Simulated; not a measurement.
## Run report: AlGaAsN, single-point calculation

AlGaAsN (P3m1, 4 atoms in the cell), computed with DFT PBEsol, scalar-relativistic, plane waves, PAW, no spin polarisation.

Figures and captions count atoms from 1; the log counts them from 0 in places.

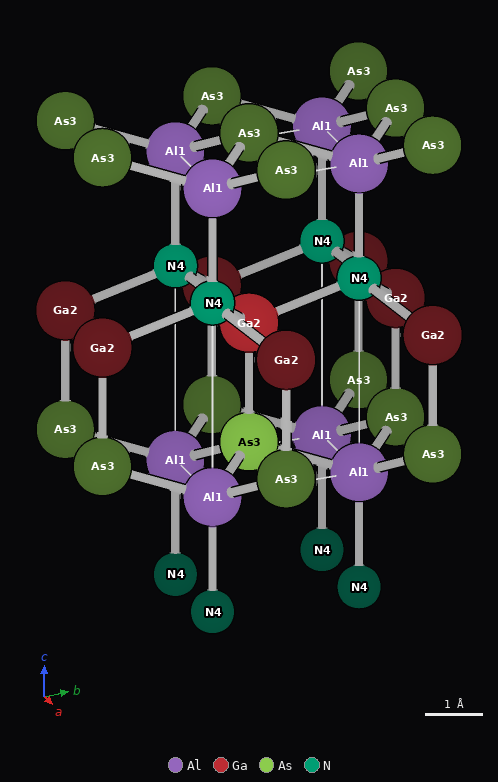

The input geometry (ball-and-stick view of the cell of the calculation, seen slightly off an axis; neighbours outside the cell are drawn fainter; atoms are numbered from 1 in the order of the input). An atom can appear more than once, as a periodic image. Near neighbours in the periodic cell (some may lie outside the picture): Al has 3 As at 2.07 Å and 1 N at 2.06 Å; Ga has 1 As at 2.14 Å and 3 N at 2.11 Å; As has 3 Al at 2.07 Å and 1 Ga at 2.14 Å; N has 1 Al at 2.06 Å and 3 Ga at 2.11 Å.

## Summary

```json
{"quantity": "outcome", "value": "converged"}
{"quantity": "space group (tolerance 0.01 Å)", "value": "P3m1 (156)"}
{"quantity": "electrons treated", "value": "36"}
{"quantity": "free energy", "value": "−9457.6572 eV"}
{"quantity": "Fermi energy", "value": "10.319 eV"}
{"quantity": "gap on the k-point mesh", "value": "0.80 eV"}
{"quantity": "pressure", "value": "33.07 GPa"}
{"quantity": "largest force (length of the vector)", "value": "6.702 eV/Å"}
{"quantity": "hardware", "value": "2 threads of Intel Xeon @ 2.50GHz (Skylake/Cascade Lake), 32 GiB of memory available, shared host"}
{"quantity": "wall time", "value": "1.9 s (CPU time 3.4 s)"}
{"quantity": "peak memory", "value": "0.43 GiB"}
```

The cell is under a pressure of 33 GPa at this level, so it is not at its equilibrium volume.

## Input
```yaml
crystal:
  lattice:
    - [3.4242176407, 0.0, 0.0]
    - [-1.7121088203, 2.9654594649, 0.0]
    - [0.0, 0.0, 5.5489046289]
  atoms:
    - { symbol: Al, position: [0.0, 0.0, 0.99926377] }
    - { symbol: Ga, position: [0.6666666667, 0.3333333333, 0.49717421] }
    - { symbol: As, position: [0.6666666667, 0.3333333333, 0.11180364] }
    - { symbol: "N", position: [0.0, 0.0, 0.62815839] }
basis:
  ecutwfc: 420
kpoints:
  mp_grid: { grid: [6, 6, 4] }
hamiltonian:
  xc: pbesol
scf:
  occupations: { method: gaussian, width: 0.1 }
output:
  forces: true
  stress: true
  eigenvalues: true
```

Launched with:
```bash
dft run input.yaml --threads 2 --pin off --max-ram 6144MiB --backend cpu --events-out ev --progress --plain --runs-dir out
```

## Log
```
Engine: dft, x86_64-unknown-linux-gnu
Pseudopotentials: kind: paw
Pseudopotential: Al, paw, valence charge 3, recommended cutoff 420 eV (normal), Al.paw
Pseudopotential: Ga, paw, valence charge 13, recommended cutoff 420 eV (normal), Ga.paw
Pseudopotential: As, paw, valence charge 15, recommended cutoff 420 eV (normal), As.paw
Pseudopotential: N, paw, valence charge 5, recommended cutoff 420 eV (normal), N.paw
Functional definition: PBEsol
  exchange = pbesol_x
  correlation = pbesol_c
Crystal: 4 atoms, lattice volume = 56.346 Å³
Basis set: ecut = 420 eV, 1099 PW (Γ), exchange–correlation on 48×48×80 points (8 copies of the dense FFT grid, shifted against one another)
Bands: 22, of which v1, the nominal top of the filled ones, is band 18 counted from 1 (17 counted from 0)
Symmetry: 6 space group operations
Space group: P3m1 (ITA 156), of the structure as read, at distance tolerance 3.8e-5 Å
k-points: 24 of 144 (time reversal used)
Non-local potential: Al, projectors of the file, l = 0: 2, l = 1: 2, l = 2: 1
Non-local potential: Ga, projectors of the file, l = 0: 2, l = 1: 2, l = 2: 3, l = 3: 1
Non-local potential: As, projectors of the file, l = 0: 2, l = 1: 2, l = 2: 3, l = 3: 1
Non-local potential: N, projectors of the file, l = 0: 2, l = 1: 2, l = 2: 1
PAW form: soft (Blöchl's): semilocal exchange-correlation on the pseudo side does not see the compensation charge
PAW frozen core: Al, regenerated for the run's functional, and the local potential with it (the file was generated under x = pbe(κ = 0.804, μ = 0.2195149727645171), c = pbe(β = 0.06672455060314922))
PAW frozen core: Ga, regenerated for the run's functional, and the local potential with it (the file was generated under x = pbe(κ = 0.804, μ = 0.2195149727645171), c = pbe(β = 0.06672455060314922))
PAW frozen core: As, regenerated for the run's functional, and the local potential with it (the file was generated under x = pbe(κ = 0.804, μ = 0.2195149727645171), c = pbe(β = 0.06672455060314922))
PAW frozen core: N, regenerated for the run's functional, and the local potential with it (the file was generated under x = pbe(κ = 0.804, μ = 0.2195149727645171), c = pbe(β = 0.06672455060314922))
PAW one-centre angular grid: Al, 110 points (default); XC on 64 Gauss nodes
PAW one-centre angular grid: Ga, 590 points (default); XC on 64 Gauss nodes
PAW one-centre angular grid: As, 590 points (default); XC on 64 Gauss nodes
PAW one-centre angular grid: N, 110 points (default); XC on 64 Gauss nodes
Initial density: superposition of atomic densities (neutral atoms: chi_scale 0, normalization atom), corrected by the library's trained network
Initial wavefunctions: pseudopotential atomic-orbital guess
Functional: x = pbesol(κ = 0.804, μ = 0.12345679012345678), c = pbesol(β = 0.046)
SCF iter   1: F=—  HF=-9457.668648 eV  |F-HF|=—  |Δ(HF+E_count)|=         —  Δρ=9.12e-3  dr2=4.59e-2  ethr=1.77e-3  ⟨swp⟩=5.7  Hψ=2406  notcnv=0
preconditioner: auto → Resta (q_TF=auto, 2.532 Å⁻¹)  ε∞=4.4  [insulator: Δε(μ)=0.756 eV  Ē_g=13.763 eV  σ=0.100 eV  W_gap=1.00  n_scr=22 (ndim 8)  ℏωp=25.2 eV  f_vac=0.005  D(μ)=0.00/eV (n_scr^D=0)  ε∞_Penn≈4.4]
SCF iter   2: F=—  HF=-9457.657918 eV  |F-HF|=—  |Δ(HF+E_count)|=   1.07e-2  Δρ=2.08e-3  dr2=2.98e-3  ethr=1.27e-4  ⟨swp⟩=2.1  Hψ=906  notcnv=0
SCF iter   3: F=—  HF=-9457.657440 eV  |F-HF|=—  |Δ(HF+E_count)|=   4.78e-4  Δρ=1.11e-3  dr2=9.25e-4  ethr=8.28e-6  ⟨swp⟩=2.0  Hψ=617  notcnv=0
SCF iter   4: F=—  HF=-9457.657246 eV  |F-HF|=—  |Δ(HF+E_count)|=   1.93e-4  Δρ=3.60e-4  dr2=9.80e-5  ethr=2.57e-6  ⟨swp⟩=2.5  Hψ=763  notcnv=0
SCF iter   5: F=—  HF=-9457.657231 eV  |F-HF|=—  |Δ(HF+E_count)|=   1.53e-5  Δρ=1.29e-4  dr2=8.96e-6  ethr=2.72e-7  ⟨swp⟩=2.0  Hψ=958  notcnv=0
SCF iter   6: F=—  HF=-9457.657231 eV  |F-HF|=—  |Δ(HF+E_count)|=   1.95e-7  Δρ=3.04e-5  dr2=6.49e-7  ethr=2.49e-8  ⟨swp⟩=2.0  Hψ=839  notcnv=0
SCF iter   7: F=-9457.657231 eV  HF=-9457.657231 eV  |F-HF|=1.09e-10  |Δ(HF+E_count)|=   7.70e-8  Δρ=1.07e-5  dr2=6.63e-8  ethr=2.78e-10  ⟨swp⟩=5.5  Hψ=2428  notcnv=0
SCF 1 converged in 7 iterations: F = -9457.657231 eV  dr2 = 6.63e-8
  greatest PAW one-centre occupation: 0.999 electrons in one spin orbital (limit 2), on the As atom at site 2 (counted from 0), in its partial waves of l = 2
SCF converged after 7 iterations
Free energy (F): -9457.657231 eV
Harris-Foulkes:  -9457.657231 eV  (|F-HF|=1.09e-10)
Internal energy: -9457.657231 eV  (E = F + TS)
E sigma→0 (E₀):  -9457.657231 eV
Fermi energy:    10.319226 eV
--- Per-component energies (eV) ---
  E_band       = -224.777973
  E_kinetic    = 384.185519
  E_local      = -4015.558400  (includes V_loc(G=0)·N_el)
  E_nonlocal   = -182.780290
  E_hartree    = 2021.758560
  E_xc         = -251.609733
  E_vxc        = -249.517342  (∫ρ·V_xc dr)
  E_paw        = -4321.284350  (= ΣΔE_a)
  E_vpaw       = -204.629786  (= ΣTr[D̂ρ^β])
  E_aug_tail   = -0.000071  (compensation charges beyond the density's cutoff)
  E_ewald      = -3094.245110
  E_core_change = 1.876644  (= ΣΔE_core)
  E_smearing   = -0.000000  (= −TS)
  E_closure    = -0.000000  (closes the sum)
  Σ components = -9457.657231   (vs F -9457.657231, Δ=0.00e0)
--- Forces (eV/Å), atoms counted from 1 ---
  atom   1  Al     0.00000000    -0.00000000    -6.70179229
  atom   2  Ga    -0.00000000     0.00000000     5.30215451
  atom   3  As    -0.00000000     0.00000000     1.17329192
  atom   4  N     -0.00000000     0.00000000     0.22635715
  max |Σ_I F_I| component: 1.13e-5 eV/Å
--- Stress (GPa, compression-positive) ---
       37.285258       0.000000      -0.000000
        0.000000      37.285258       0.000000
       -0.000000       0.000000      24.636761
  P = ⅓ Tr σ = 33.0691 GPa (330.691 kbar)
--- Band table (eV; the first three rows and the last of 24) ---
  k-point 0: bands = ["-24.8398", "-24.8120", "-24.8120", "-24.7767", "-24.7767", "-5.0606", "-4.7638", "-4.3010", "-4.3010", "-4.2245", "-4.2245", "-2.4678", "2.6193", "8.7045", "8.7045", "9.6580", "9.9162", "9.9162", "10.7138", "15.3748", "15.6356", "15.6356"]
  k-point 1: bands = ["-24.8397", "-24.8120", "-24.8120", "-24.7767", "-24.7767", "-4.9762", "-4.6253", "-4.3013", "-4.3013", "-4.2246", "-4.2246", "-2.9843", "3.4646", "8.1439", "8.8320", "8.8320", "9.7621", "9.7621", "11.8980", "15.2399", "15.6520", "15.6520"]
  k-point 2: bands = ["-24.8397", "-24.8120", "-24.8120", "-24.7767", "-24.7767", "-4.9346", "-4.3017", "-4.3017", "-4.2346", "-4.2247", "-4.2247", "-3.6598", "4.6810", "6.7030", "9.0270", "9.0270", "9.5404", "9.5404", "12.8816", "14.3860", "15.6986", "15.6986"]
  k-point 23: bands = ["-24.8332", "-24.8132", "-24.8116", "-24.7743", "-24.7739", "-4.7932", "-4.5514", "-4.3282", "-4.2561", "-4.1659", "-2.2346", "-1.3654", "3.4263", "3.4402", "4.5802", "5.9975", "8.2415", "8.6953", "13.3517", "14.5586", "14.7392", "16.6560"]
```

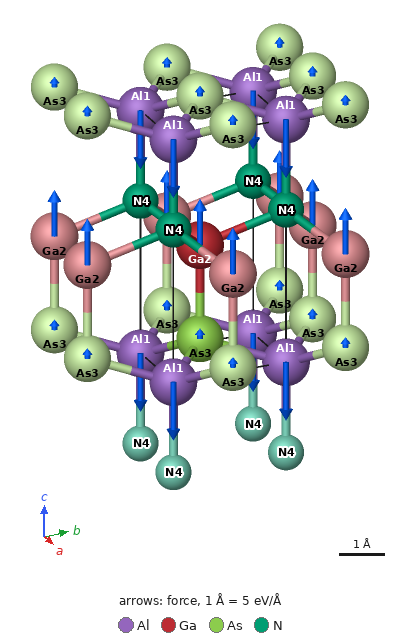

Forces on the atoms as blue arrows (ball-and-stick view of the cell of the calculation, seen slightly off an axis; neighbours outside the cell are drawn fainter; atoms are numbered from 1 in the order of the input); the smallest are left out. The largest act on Al1 (6.70 eV/Å); Ga2 (5.30 eV/Å). The geometry is not a stationary point of this energy.

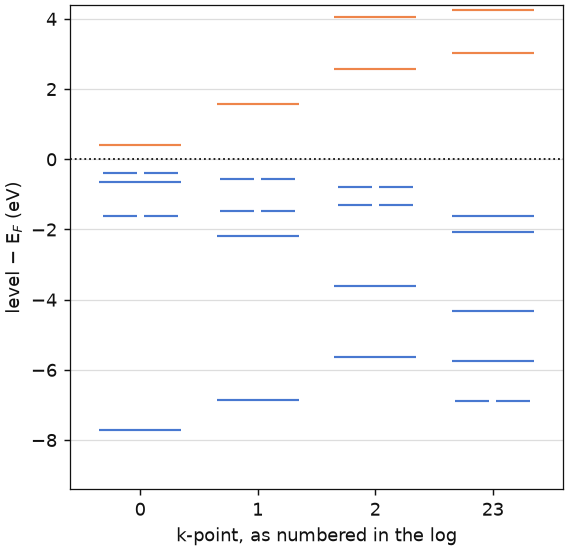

Kohn–Sham levels near the Fermi level (dotted) at the few k-points that the log prints; levels within 0.02 eV of each other stand side by side. Among these points the highest filled and lowest empty levels are 0.80 eV apart, which is the gap on the mesh.
